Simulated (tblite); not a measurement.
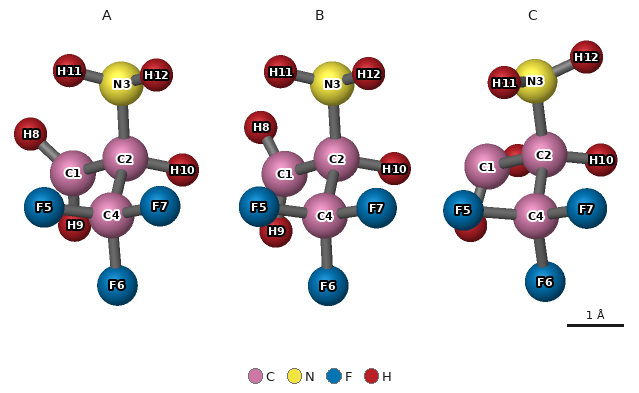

3 geometries from one relaxation of C$_{3}$H$_{5}$F$_{3}$N (multiplicity 2), in shuffled order. Style: ball-and-stick. Shown from a free direction.

These are results of GFN2-xTB geometry optimisation, gas phase (tblite 0.8.0), not measurements. 

> Order the frames from highest to lowest energy.

C, B, A. They are steps 0, 74, 121, at +116.7 kJ/mol, +3.16 kJ/mol relative to the last. Over 121 geometry steps the energy falls by 116.7 kJ/mol. H8 moves most after the best rigid fit: 1.38 Å. By element the largest moves are H 1.38 Å, F 0.37 Å, N 0.28 Å, C 0.26 Å. Among the contacts that change: C4–F5 1.402 → 1.340 Å, C1–H8 1.124 → 1.070 Å, C4–F6 1.390 → 1.337 Å, C2–C4 1.520 → 1.564 Å. Among the angles between lasting bonds that change: C2–C1–H8 105.4° → 119.8°, H8–C1–H9 106.4° → 120.3°, C2–C1–H9 106.4° → 119.7°. Among other motions, groups turn about C2–N3 by about 45°. Cost: 0.81 s on 1 thread of Arm Neoverse N1, with other jobs on the host.
